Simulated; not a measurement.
# States layer by layer in honeycomb GaAs bilayer

The density of states of honeycomb GaAs bilayer, projected onto the atoms of each layer (PBE-D3(BJ), 72 × 72 k-points in the plane). Symbols along the top name the layers, the dashed line is the valence edge. The brightest or darkest 1 % of values share one colour.

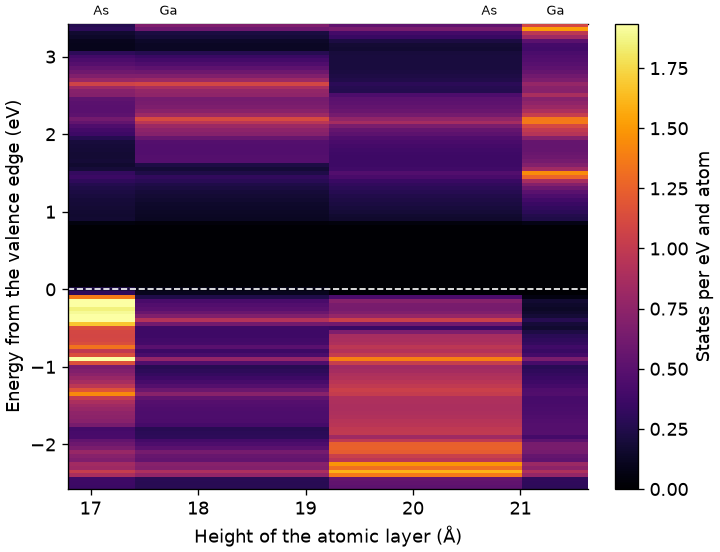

On this mesh of k-points the gap is 0.85 eV, and no layer has states in it. In the top 1 eV of the valence band the As layer at 17.1 Å has the most states per atom (1.38 per eV), in the lowest 1 eV of the conduction band the Ga layer at 21.3 Å (0.55). Whether such a sheet can be made isn't tested here.

Unless a measurement is named, the values are calculated.

The run (SCF, bands and DOS, PBE-D3(BJ), GaAs, 4 atoms, k-mesh 72×72×1, cutoff 420 eV) took 6.1 min on 4 threads of Arm Neoverse V1, shared host.
